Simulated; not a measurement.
# Mo: one candidate structure

Where does Mo go from the start given, F type (C2/c, No. 15)?

Program: an electronic-structure code. Level of theory: DFT PBE, scalar-relativistic, plane waves, PAW. These are calculated values, not measurements.

### 1 The system as given

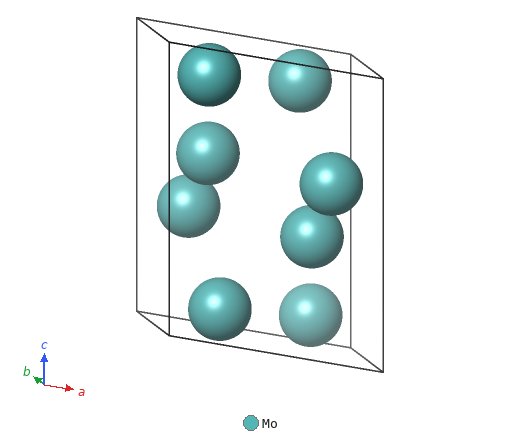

The starting structure, seen slightly off an axis (molybdenum teal). The cell drawn here is the conventional one.

Coordinates:

```
CELL_PARAMETERS angstrom
2.88166 -1.71852 0.00000
2.88166 1.71852 0.00000
-1.60820 0.00000 7.45709
ATOMIC_POSITIONS crystal
Mo 0.96800 0.60200 0.09970
Mo 0.39800 0.03200 0.40030
Mo 0.03200 0.39800 0.90030
Mo 0.60200 0.96800 0.59970
```

### 2 Probe: one point at the start

The input, input.yaml:

```yaml
crystal:
  lattice:
    - [2.8816574611, -1.7185157222, 0.0]
    - [2.8816574611, 1.7185157222, 0.0]
    - [-1.6081953959, 0.0, 7.4570903052]
  atoms:
    - { symbol: Mo, position: [0.968, 0.602, 0.0997] }
    - { symbol: Mo, position: [0.398, 0.032, 0.4003] }
    - { symbol: Mo, position: [0.032, 0.398, 0.9003] }
    - { symbol: Mo, position: [0.602, 0.968, 0.5997] }
basis:
  ecutwfc: 420
kpoints:
  mp_grid: { grid: [6, 6, 4] }
hamiltonian:
  xc: pbe
scf:
  occupations: { method: gaussian, width: 0.1 }
  lower_state_search: "off"
output:
  forces: true
  stress: true
  eigenvalues: true
```

Standard output, cut to the lines that bear on the results:

```text
[...]
SCF converged after 7 iterations
Free energy (F): -19798.585582 eV
[...]
E sigma→0 (E₀):  -19798.577527 eV
Entropy (-TS):   -0.016110 eV (-4.028 meV/atom)
Fermi energy:    17.554311 eV
[...]
--- Forces (eV/Å), atoms counted from 1 ---
  atom   1  Mo     3.21234031    18.01308312    56.67453249
  atom   2  Mo    -3.21234031    18.01308312   -56.67453249
  atom   3  Mo    -3.21234031   -18.01308312   -56.67453249
  atom   4  Mo     3.21234031   -18.01308312    56.67453249
[...]
--- Stress (GPa, compression-positive) ---
        7.487276      -0.000000      21.039783
       -0.000000      39.836050       0.000000
       21.039773       0.000000     391.336103
  P = ⅓ Tr σ = 146.2198 GPa (1462.198 kbar)
--- Band table (eV; the first three rows and the last of 47) ---
[...]
```

It took 6.5 s on 1 thread of an x86-64 CPU, shared host; peak memory 0.47 GiB.

Read-out: pressure 146.2 GPa, largest force 59.55 eV/Å, gap on this mesh none (metal). Stress or forces are large, so a loose relaxation on a coarse mesh comes first.

### 3 A loose first relaxation

input.yaml: that of step 2 with these lines changed.

```diff
@@ -23 +23,6 @@
   eigenvalues: true
+relax:
+  adjacent_minimum: "off"
+  f_tol: 0.04
+  max_steps: 70
+  cell: { stress_tol: 0.4 }
```

Standard output:

```text
Warning: RAYON_NUM_THREADS=1 ignored (pool sized by the plan → 1); use --threads N
Engine: dft, x86_64-unknown-linux-gnu
Pseudopotentials: kind: paw
Pseudopotential: Mo, paw, valence charge 14, recommended cutoff 420 eV (normal), Mo.paw
Functional definition: PBE
  parameter kappa = 0.804
  parameter beta = 0.06672455060314922
  exchange = pbe_x(kappa = kappa, mu = beta*pi^2/3)
  correlation = pbe_c(beta = beta)
Crystal: 4 atoms, lattice volume = 73.858 Å³
Basis set: ecut = 420 eV, 1455 PW (Γ), exchange–correlation on 48×48×108 points (8 copies of the dense FFT grid, shifted against one another)
Bands: 34, of which v1, the nominal top of the filled ones, is band 28 counted from 1 (27 counted from 0)
Symmetry: 4 space group operations
Space group: C2/c (ITA 15), of the structure as read, at distance tolerance 4.2e-5 Å
k-points: 47 of 144
Non-local potential: Mo, projectors of the file, l = 0: 3, l = 1: 2, l = 2: 2, l = 3: 1
PAW form: soft (Blöchl's): semilocal exchange-correlation on the pseudo side does not see the compensation charge
PAW one-centre angular grid: Mo, 590 points (default); XC on 64 Gauss nodes
Initial density: superposition of atomic densities (neutral atoms: chi_scale 0, normalization atom), corrected by the library's trained network
Initial wavefunctions: pseudopotential atomic-orbital guess
Functional: x = pbe(κ = 0.804, μ = 0.2195149727645171), c = pbe(β = 0.06672455060314922)
SCF iter   1: F=—  HF=-19799.414379 eV  |F-HF|=—  |Δ(HF+E_count)|=         —  Δρ=5.18e-2  dr2=3.21e0  ethr=1.77e-3  ⟨swp⟩=5.2  Hψ=7346  notcnv=0
preconditioner: auto → Kerker (q_TF=auto, 2.605 Å⁻¹)  [metal: Δε(μ)=0.012 eV  Ē_g=6.285 eV  σ=0.100 eV  W_gap=0.07  n_scr=30 (ndim 8)  ℏωp=21.2 eV  f_vac=0.000  D(μ)=3.78/eV (n_scr^D=36)]
SCF iter   2: F=—  HF=-19798.846290 eV  |F-HF|=—  |Δ(HF+E_count)|=   5.68e-1  Δρ=2.65e-2  dr2=9.35e-1  ethr=1.77e-3  ⟨swp⟩=2.0  Hψ=2838  notcnv=0  defer=52
SCF iter   3: F=—  HF=-19798.590654 eV  |F-HF|=—  |Δ(HF+E_count)|=   2.56e-1  Δρ=4.50e-3  dr2=2.27e-2  ethr=1.67e-3  ⟨swp⟩=2.1  Hψ=2572  notcnv=0  defer=52
SCF iter   4: F=—  HF=-19798.585729 eV  |F-HF|=—  |Δ(HF+E_count)|=   4.93e-3  Δρ=8.81e-4  dr2=8.20e-4  ethr=4.06e-5  ⟨swp⟩=2.0  Hψ=2473  notcnv=0  defer=51
SCF iter   5: F=—  HF=-19798.585581 eV  |F-HF|=—  |Δ(HF+E_count)|=   1.48e-4  Δρ=1.91e-4  dr2=2.44e-5  ethr=1.46e-6  ⟨swp⟩=2.1  Hψ=2116  notcnv=0  defer=51
SCF iter   6: F=—  HF=-19798.585582 eV  |F-HF|=—  |Δ(HF+E_count)|=   1.27e-6  Δρ=4.35e-5  dr2=1.06e-6  ethr=4.36e-8  ⟨swp⟩=2.4  Hψ=2300  notcnv=0  defer=51
SCF iter   7: F=-19798.585582 eV  HF=-19798.585582 eV  |F-HF|=8.57e-9  |Δ(HF+E_count)|=   4.09e-7  Δρ=8.01e-6  dr2=3.70e-8  ethr=1.79e-10  ⟨swp⟩=10.3  Hψ=7219  notcnv=0
SCF 1 converged in 7 iterations: F = -19798.585582 eV  dr2 = 3.70e-8
relax step   1: F+E_penalty+E_count = -19798.58558241 eV  Δ(F+E_penalty+E_count) = +0.000e0 eV  max|allowed force component| = 5.667e1 eV/Å  Δτ_max = 0.0000 Å  P = +146.220 GPa  Ω = 73.858 Å³  (7 SCF iters, dr2 threshold 1.00e-7 eV, accepted)
Crystal: 4 atoms, lattice volume = 77.472 Å³
Basis set: ecut = 420 eV, 1517 PW (Γ), exchange–correlation on 48×48×108 points (8 copies of the dense FFT grid, shifted against one another)
Initial density: handed on by an earlier stage of this run
Initial wavefunctions: those handed on with the density
SCF iter   1: F=—  HF=-19819.832077 eV  |F-HF|=—  |Δ(HF+E_count)|=         —  Δρ=7.46e-2  dr2=7.79e0  ethr=3.10e-3  ⟨swp⟩=7.7  Hψ=7490  notcnv=0
preconditioner: auto → Kerker (q_TF=auto, 2.585 Å⁻¹)  [metal: Δε(μ)=0.028 eV  Ē_g=4.060 eV  σ=0.100 eV  W_gap=0.16  n_scr=30 (ndim 8)  ℏωp=20.7 eV  f_vac=0.000  D(μ)=4.03/eV (n_scr^D=42)]
SCF iter   2: F=—  HF=-19818.519515 eV  |F-HF|=—  |Δ(HF+E_count)|=    1.31e0  Δρ=3.75e-2  dr2=2.13e0  ethr=3.10e-3  ⟨swp⟩=2.0  Hψ=2787  notcnv=0  defer=47
SCF iter   3: F=—  HF=-19817.976978 eV  |F-HF|=—  |Δ(HF+E_count)|=   5.43e-1  Δρ=5.00e-3  dr2=2.15e-2  ethr=3.10e-3  ⟨swp⟩=2.0  Hψ=2447  notcnv=0  defer=47
SCF iter   4: F=—  HF=-19817.973808 eV  |F-HF|=—  |Δ(HF+E_count)|=   3.17e-3  Δρ=1.24e-3  dr2=1.11e-3  ethr=3.84e-5  ⟨swp⟩=2.2  Hψ=2700  notcnv=0  defer=43
SCF iter   5: F=—  HF=-19817.973655 eV  |F-HF|=—  |Δ(HF+E_count)|=   1.53e-4  Δρ=3.19e-4  dr2=6.89e-5  ethr=1.98e-6  ⟨swp⟩=2.5  Hψ=2438  notcnv=0  defer=43
SCF iter   6: F=—  HF=-19817.973650 eV  |F-HF|=—  |Δ(HF+E_count)|=   5.00e-6  Δρ=8.60e-5  dr2=6.23e-6  ethr=1.23e-7  ⟨swp⟩=2.3  Hψ=2525  notcnv=0  defer=43
SCF iter   7: F=-19817.973649 eV  HF=-19817.973649 eV  |F-HF|=3.45e-8  |Δ(HF+E_count)|=   5.23e-7  Δρ=1.74e-5  dr2=2.54e-7  ethr=7.14e-10  ⟨swp⟩=6.6  Hψ=6980  notcnv=0
SCF 2 converged in 7 iterations: F = -19817.973649 eV  dr2 = 2.54e-7
relax step   2: F+E_penalty+E_count = -19817.97364926 eV  Δ(F+E_penalty+E_count) = -1.939e1 eV  max|allowed force component| = 3.400e0 eV/Å  Δτ_max = 0.1974 Å  P = +1.313 GPa  Ω = 77.472 Å³  energy of the carried Pulay correction = -3.338e-3 eV  (7 SCF iters, dr2 threshold 4.00e-7 eV, accepted)
Crystal: 4 atoms, lattice volume = 74.232 Å³
Basis set: ecut = 420 eV, 1481 PW (Γ), exchange–correlation on 48×48×108 points (8 copies of the dense FFT grid, shifted against one another)
iter 1 solved again at ethr=2.26e-4 eV; its pass at ethr=3.10e-3 eV (dr2=1.26e-1 eV) is discarded
SCF iter   1: F=—  HF=-19819.416522 eV  |F-HF|=—  |Δ(HF+E_count)|=         —  Δρ=1.40e-2  dr2=1.27e-1  ethr=2.26e-4  ⟨swp⟩=1.0  Hψ=9329  notcnv=0
preconditioner: auto → Kerker (q_TF=auto, 2.603 Å⁻¹)  [metal: Δε(μ)=0.050 eV  Ē_g=3.989 eV  σ=0.100 eV  W_gap=0.26  n_scr=28 (ndim 8)  ℏωp=21.1 eV  f_vac=0.000  D(μ)=4.55/eV (n_scr^D=44)]
SCF iter   2: F=—  HF=-19819.394958 eV  |F-HF|=—  |Δ(HF+E_count)|=   2.16e-2  Δρ=8.31e-3  dr2=4.44e-2  ethr=2.26e-4  ⟨swp⟩=1.0  Hψ=1598  notcnv=0
SCF iter   3: F=—  HF=-19819.384332 eV  |F-HF|=—  |Δ(HF+E_count)|=   1.06e-2  Δρ=1.16e-3  dr2=9.95e-4  ethr=7.94e-5  ⟨swp⟩=2.0  Hψ=2136  notcnv=0
SCF iter   4: F=—  HF=-19819.384304 eV  |F-HF|=—  |Δ(HF+E_count)|=   2.77e-5  Δρ=1.98e-4  dr2=2.49e-5  ethr=1.78e-6  ⟨swp⟩=2.0  Hψ=2187  notcnv=0
SCF iter   5: F=—  HF=-19819.384272 eV  |F-HF|=—  |Δ(HF+E_count)|=   3.18e-5  Δρ=3.57e-5  dr2=1.00e-6  ethr=4.44e-8  ⟨swp⟩=2.0  Hψ=2167  notcnv=0
SCF iter   6: F=-19819.384272 eV  HF=-19819.384272 eV  |F-HF|=6.56e-9  |Δ(HF+E_count)|=   1.93e-9  Δρ=7.46e-6  dr2=4.07e-8  ethr=7.14e-10  ⟨swp⟩=5.4  Hψ=6030  notcnv=0
SCF 3 converged in 6 iterations: F = -19819.384272 eV  dr2 = 4.07e-8
relax step   3: F+E_penalty+E_count = -19819.38427243 eV  Δ(F+E_penalty+E_count) = -1.411e0 eV  max|allowed force component| = 2.651e0 eV/Å  Δτ_max = 0.0858 Å  P = -1.826 GPa  Ω = 74.232 Å³  energy of the carried Pulay correction = -3.533e-4 eV  (6 SCF iters, dr2 threshold 4.00e-7 eV, accepted)
[... from here on, the SCF cycles and remarks between the steps are left out ...]
relax step   4: F+E_penalty+E_count = -19820.78368430 eV  Δ(F+E_penalty+E_count) = -1.399e0 eV  max|allowed force component| = 1.919e0 eV/Å  Δτ_max = 0.0970 Å  P = -3.590 GPa  Ω = 70.625 Å³  energy of the carried Pulay correction = +3.127e-3 eV  (6 SCF iters, dr2 threshold 4.00e-7 eV, accepted)
relax step   5: F+E_penalty+E_count = -19822.33450522 eV  Δ(F+E_penalty+E_count) = -1.551e0 eV  max|allowed force component| = 9.607e-1 eV/Å  Δτ_max = 0.2000 Å  P = -4.921 GPa  Ω = 67.063 Å³  energy of the carried Pulay correction = +6.739e-3 eV  (6 SCF iters, dr2 threshold 4.00e-7 eV, accepted)
relax step   6: F+E_penalty+E_count = -19823.17893625 eV  Δ(F+E_penalty+E_count) = -8.444e-1 eV  max|allowed force component| = 5.471e-1 eV/Å  Δτ_max = 0.1740 Å  P = +3.263 GPa  Ω = 63.408 Å³  energy of the carried Pulay correction = +1.064e-2 eV  (6 SCF iters, dr2 threshold 4.00e-7 eV, accepted)
relax step   7: F+E_penalty+E_count = -19823.69612312 eV  Δ(F+E_penalty+E_count) = -5.172e-1 eV  max|allowed force component| = 7.033e-1 eV/Å  Δτ_max = 0.0940 Å  P = +7.907 GPa  Ω = 61.822 Å³  energy of the carried Pulay correction = +1.240e-2 eV  (6 SCF iters, dr2 threshold 4.00e-7 eV, accepted)
relax step   8: F+E_penalty+E_count = -19824.11857107 eV  Δ(F+E_penalty+E_count) = -4.224e-1 eV  max|allowed force component| = 5.021e-1 eV/Å  Δτ_max = 0.0937 Å  P = +5.795 GPa  Ω = 61.812 Å³  energy of the carried Pulay correction = +1.241e-2 eV  (6 SCF iters, dr2 threshold 4.00e-7 eV, accepted)
relax step   9: F+E_penalty+E_count = -19824.18011242 eV  Δ(F+E_penalty+E_count) = -6.154e-2 eV  max|allowed force component| = 6.356e-2 eV/Å  Δτ_max = 0.0645 Å  P = +1.785 GPa  Ω = 62.572 Å³  energy of the carried Pulay correction = +1.156e-2 eV  (6 SCF iters, dr2 threshold 4.00e-7 eV, accepted)
relax step  10: F+E_penalty+E_count = -19824.18503714 eV  Δ(F+E_penalty+E_count) = -4.925e-3 eV  max|allowed force component| = 3.881e-3 eV/Å  Δτ_max = 0.0148 Å  P = +0.352 GPa  Ω = 62.905 Å³  energy of the carried Pulay correction = +1.119e-2 eV  (6 SCF iters, dr2 threshold 4.00e-7 eV, accepted)
relax step  11: F+E_penalty+E_count = -19824.18507832 eV  Δ(F+E_penalty+E_count) = -4.118e-5 eV  max|allowed force component| = 3.441e-4 eV/Å  Δτ_max = 0.0009 Å  P = +0.035 GPa  Ω = 62.980 Å³  energy of the carried Pulay correction = +1.111e-2 eV  (6 SCF iters, dr2 threshold 4.00e-7 eV, accepted)
relax step  12: F+E_penalty+E_count = -19824.21502903 eV  Δ(F+E_penalty+E_count) = -2.995e-2 eV  max|allowed force component| = 3.445e-4 eV/Å  Δτ_max = 0.0000 Å  P = +0.712 GPa  Ω = 62.980 Å³  stress off target by 2.19e0 GPa  SCF on the basis re-selected at this cell (its energy is not comparable with the rows above)  (6 SCF iters)
relax step  13: F+E_penalty+E_count = -19824.21804544 eV  Δ(F+E_penalty+E_count) = -3.016e-3 eV  max|allowed force component| = 5.929e-4 eV/Å  Δτ_max = 0.0001 Å  P = -0.095 GPa  Ω = 63.175 Å³  energy of the carried Pulay correction = -5.961e-5 eV  (6 SCF iters, dr2 threshold 4.00e-7 eV, accepted)
Basis set: ecut = 420 eV, 1253 PW (Γ), exchange–correlation on 40×40×128 points (8 copies of the dense FFT grid, shifted against one another)
iter 1 solved again at ethr=8.49e-9 eV; its pass at ethr=3.10e-3 eV (dr2=4.75e-6 eV) is discarded
SCF iter   1: F=—  HF=-19824.218088 eV  |F-HF|=—  |Δ(HF+E_count)|=         —  Δρ=1.85e-5  dr2=3.09e-8  ethr=8.49e-9  ⟨swp⟩=3.7  Hψ=10460  notcnv=0
preconditioner: auto → Resta (q_TF=auto, 2.674 Å⁻¹)  ε∞=28.8  [insulator: Δε(μ)=0.118 eV  Ē_g=4.345 eV  σ=0.100 eV  W_gap=0.51  n_scr=18 (ndim 8)  ℏωp=22.9 eV  f_vac=0.000  D(μ)=1.76/eV (n_scr^D=6)  ε∞_Penn≈28.8]
SCF iter   2: F=—  HF=-19824.218101 eV  |F-HF|=—  |Δ(HF+E_count)|=   1.34e-5  Δρ=9.57e-6  dr2=7.58e-9  ethr=5.52e-11  ⟨swp⟩=2.4  Hψ=2705  notcnv=0
iter 3 did not close the SCF: its close was put off for the readings that it lacked (scf_convergence_deferred on its scf_iter line)
SCF iter   3: F=-19824.218101 eV  HF=-19824.218101 eV  |F-HF|=5.09e-11  |Δ(HF+E_count)|=   6.52e-9  Δρ=6.74e-7  dr2=6.25e-11  ethr=1.35e-11  ⟨swp⟩=2.3  Hψ=2817  notcnv=0
iter 4 did not close the SCF: its close was put off for the readings that it lacked (scf_convergence_deferred on its scf_iter line)
SCF iter   4: F=-19824.218101 eV  HF=-19824.218101 eV  |F-HF|=1.09e-11  |Δ(HF+E_count)|=  5.09e-11  Δρ=1.08e-7  dr2=2.25e-12  ethr=1.00e-12  ⟨swp⟩=1.0  Hψ=1598  notcnv=0
iter 5 did not close the SCF: its close was put off for the readings that it lacked (scf_convergence_deferred on its scf_iter line)
SCF iter   5: F=-19824.218101 eV  HF=-19824.218101 eV  |F-HF|=3.64e-12  |Δ(HF+E_count)|=  1.09e-11  Δρ=1.73e-8  dr2=7.76e-14  ethr=1.00e-12  ⟨swp⟩=1.0  Hψ=1598  notcnv=0
iter 6 did not close the SCF: its close was put off for the readings that it lacked (scf_convergence_deferred on its scf_iter line)
SCF iter   6: F=-19824.218101 eV  HF=-19824.218101 eV  |F-HF|=3.64e-12  |Δ(HF+E_count)|=  3.64e-12  Δρ=1.96e-9  dr2=9.10e-16  ethr=1.00e-12  ⟨swp⟩=1.0  Hψ=1598  notcnv=0
SCF iter   7: F=-19824.218101 eV  HF=-19824.218101 eV  |F-HF|=3.64e-12  |Δ(HF+E_count)|=    0.00e0  Δρ=5.67e-10  dr2=1.26e-16  ethr=1.00e-12  ⟨swp⟩=1.0  Hψ=3384  notcnv=0
SCF 14 converged in 7 iterations: F = -19824.218101 eV  dr2 = 1.26e-16
relax step  14: F+E_penalty+E_count = -19824.21810098 eV  Δ(F+E_penalty+E_count) = -5.555e-5 eV  max|allowed force component| = 5.929e-4 eV/Å  Δτ_max = 0.0000 Å  P = -0.095 GPa  Ω = 63.175 Å³  stress off target by 1.54e-1 GPa  SCF on the basis re-selected at this cell (its energy is not comparable with the rows above)  (7 SCF iters)
basis re-selected at this cell: Δ(F+E_penalty+E_count) = -5.555e-5 eV, ΔP = -0.001 GPa vs the last step (what re-selecting the basis moved, of the pressure what is left beyond the Pulay correction that the steps carried, after the strain that the cell walked since its last selection, with what the two solves' SCF thresholds leave and, on support functions, any second-order correction that the steps lacked; it is no measure of the basis error at this ecutwfc). The dense FFT grid was sized anew with the basis: this SCF ran on 20×20×64 points, the steps before it on 20×20×60, so part of this shift can come from that change (see relax.cell in the input reference). This SCF's stress stands 1.54e-1 GPa from its target on what of the cell is left free (relax.cell.stress_tol is 4.00e-1 GPa) and its largest allowed force component is 5.93e-4 eV/Å (relax.f_tol is 4.00e-2 eV/Å): within both
SCF converged after 7 iterations
Free energy (F): -19824.218101 eV
Harris-Foulkes:  -19824.218101 eV  (|F-HF|=3.64e-12)
Internal energy: -19824.209298 eV  (E = F + TS)
E sigma→0 (E₀):  -19824.213699 eV
Entropy (-TS):   -0.008803 eV (-2.201 meV/atom)
Fermi energy:    20.848955 eV
--- Per-component energies (eV) ---
  E_band       = -233.978415
  E_kinetic    = 1761.901860
  E_local      = -3163.722503  (includes V_loc(G=0)·N_el)
  E_nonlocal   = 569.765955
  E_hartree    = 1044.585608
  E_xc         = -733.927457
  E_vxc        = -915.995052  (∫ρ·V_xc dr)
  E_paw        = -12804.554189  (= ΣΔE_a)
  E_vpaw       = -575.100060  (= ΣTr[D̂ρ^β])
  E_aug_tail   = 0.000168  (compensation charges beyond the density's cutoff)
  E_ewald      = -6498.258740
  E_smearing   = -0.008803  (= −TS)
  E_closure    = -0.000000  (closes the sum)
  Σ components = -19824.218101   (vs F -19824.218101, Δ=0.00e0)
--- Forces (eV/Å), atoms counted from 1 ---
  atom   1  Mo    -0.00014497     0.00059286    -0.00049341
  atom   2  Mo     0.00014497     0.00059286     0.00049341
  atom   3  Mo     0.00014497    -0.00059286     0.00049341
  atom   4  Mo    -0.00014497    -0.00059286    -0.00049341
  max |Σ_I F_I| component: 2.71e-20 eV/Å
--- Stress (GPa, compression-positive) ---
       -0.000998       0.000000       0.041743
        0.000000      -0.154006      -0.000000
        0.041743      -0.000000      -0.130912
  P = ⅓ Tr σ = -0.0953 GPa (-0.953 kbar)
--- Band table (eV; the first three rows and the last of 47) ---
  k-point 0: bands = ["-40.4517", "-40.3330", "-40.3330", "-40.2118", "-15.0768", "-14.4427", "-14.4426", "-14.1293", "-13.9320", "-13.9320", "-13.7653", "-13.7276", "-13.7207", "-13.7126", "-13.7126", "-13.7048", "13.6593", "15.5909", "15.5909", "15.6033", "17.4697", "18.3233", "18.3234", "19.2074", "19.2078", "19.3784", "19.4683", "19.6316", "21.9346", "21.9350", "22.0634", "22.0635", "22.2805", "22.4762"]
  k-point 1: bands = ["-40.4428", "-40.3787", "-40.2869", "-40.2211", "-15.0299", "-14.6899", "-14.1891", "-14.1145", "-14.0083", "-13.8547", "-13.8186", "-13.7435", "-13.7200", "-13.7156", "-13.7096", "-13.7054", "13.8271", "14.9684", "15.6618", "15.8586", "17.5296", "17.9781", "18.6972", "19.1873", "19.2881", "19.4406", "19.7435", "19.7864", "20.9747", "21.7457", "21.9937", "22.2684", "22.3575", "22.5037"]
  k-point 2: bands = ["-40.4172", "-40.4172", "-40.2476", "-40.2476", "-14.8950", "-14.8950", "-14.0722", "-14.0722", "-13.9688", "-13.9688", "-13.7883", "-13.7883", "-13.7183", "-13.7183", "-13.7070", "-13.7070", "14.2998", "14.2998", "15.7967", "15.7967", "17.7042", "17.7042", "19.0414", "19.0414", "19.3401", "19.3401", "20.2427", "20.2427", "20.7332", "20.7332", "22.1223", "22.1223", "22.4969", "22.4969"]
  k-point 46: bands = ["-40.1608", "-40.1608", "-40.0437", "-40.0437", "-15.0451", "-15.0451", "-14.7606", "-14.7606", "-14.5927", "-14.5927", "-14.5202", "-14.5202", "-14.2593", "-14.2593", "-13.9013", "-13.9013", "15.8680", "15.8680", "16.0236", "16.0236", "16.0402", "16.0402", "18.2088", "18.2088", "19.8968", "19.8968", "21.5234", "21.5234", "22.7358", "22.7358", "23.1185", "23.1185", "25.0012", "25.0012"]
--- Relaxed structure (12 steps of the walk, 12 accepted, 2 SCFs on fresh bases) ---
  F+E_penalty+E_count = -19824.21810098 eV   max|allowed force component| = 5.929e-4 eV/Å   (the final SCF, on the basis selected at the relaxed cell)
  cell:  # Å, volume = 63.1750 Å³
    - [2.210646153067042, -1.578108522786802, 0.1850994172751409]
    - [2.210646153067042, 1.578108522786802, 0.1850994172751409]
    - [-0.7547211716258764, -3.4858044981229652e-34, 8.991189880819851]
  atoms:
    - { symbol: Mo, position: [0.7500478704855995, 0.7499589683296681, 0.1250021373054896] }
    - { symbol: Mo, position: [0.25004103167033165, 0.2499521295144002, 0.3749978626945104] }
    - { symbol: Mo, position: [0.2499521295144002, 0.25004103167033165, 0.8749978626945103] }
    - { symbol: Mo, position: [0.7499589683296684, 0.7500478704855997, 0.6250021373054898] }
```

It took 66 s on 1 thread of an x86-64 CPU, shared host; peak memory 0.5 GiB.

Relaxation path:

| step | E - E(step 1) (eV/cell) | largest force component (eV/Å) | pressure (GPa) | volume (Å³) |
| --- | --- | --- | --- | --- |
| 1 | 0.0000 | 56.6745 | 146.22 | 73.86 |
| 2 | -19.3881 | 3.4004 | 1.31 | 77.47 |
| 3 | -20.7987 | 2.6510 | -1.83 | 74.23 |
| 4 | -22.1981 | 1.9186 | -3.59 | 70.62 |
| 5 | -23.7489 | 0.9607 | -4.92 | 67.06 |
| 6 | -24.5934 | 0.5471 | 3.26 | 63.41 |
| 7 | -25.1105 | 0.7033 | 7.91 | 61.82 |
| 8 | -25.5330 | 0.5021 | 5.80 | 61.81 |
| 9 | -25.5945 | 0.0636 | 1.78 | 62.57 |
| 10 | -25.5995 | 0.0039 | 0.35 | 62.90 |
| 11 | -25.5995 | 0.0003 | 0.04 | 62.98 |
| 12 | -25.6294 | 0.0003 | 0.71 | 62.98 |
| 13 | -25.6325 | 0.0006 | -0.09 | 63.17 |
| 14 | -25.6325 | 0.0006 | -0.10 | 63.17 |

Step 1 is the start. Steps 12, 14 each repeat the geometry before them on a plane-wave basis chosen anew, so the energy can jump there without any move.

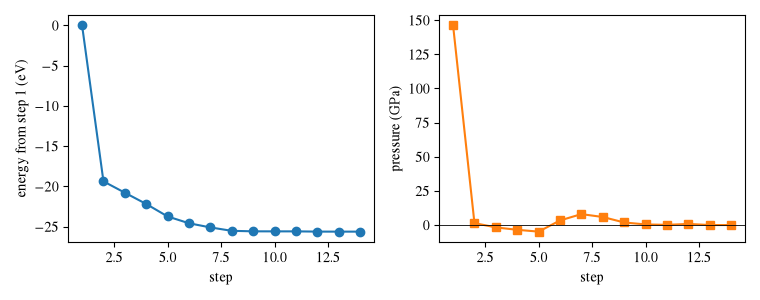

Energy and pressure along the relaxation.

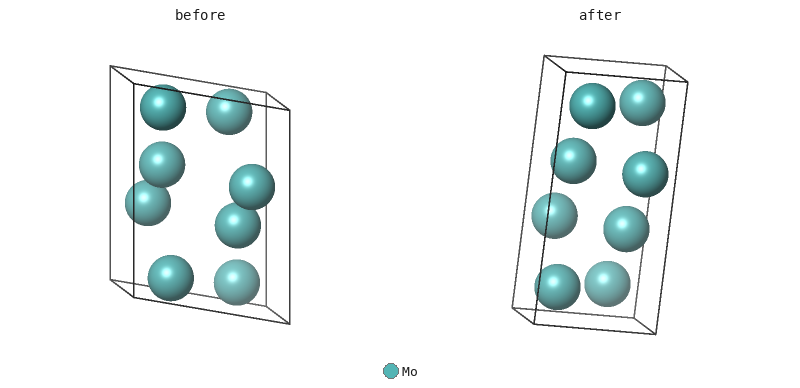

Before and after, at one scale.

Lengths and angles in the start's conventional setting:

|  | before | after | change |
| --- | --- | --- | --- |
| a (Å) | 5.763 | 4.437 | -23.0 % |
| b (Å) | 3.437 | 3.156 | -8.2 % |
| c (Å) | 7.629 | 9.023 | +18.3 % |
| β (°) | 102.17 | 90.01 | -11.9 % |
| volume (Å³/atom) | 18.46 | 15.79 | -14.5 % |
| shortest distance (Å) | 1.559 | 2.722 | +74.6 % |
| space group (0.01 Å) | C2/c | Fmmm | changed |

[end of part 1 of 2]
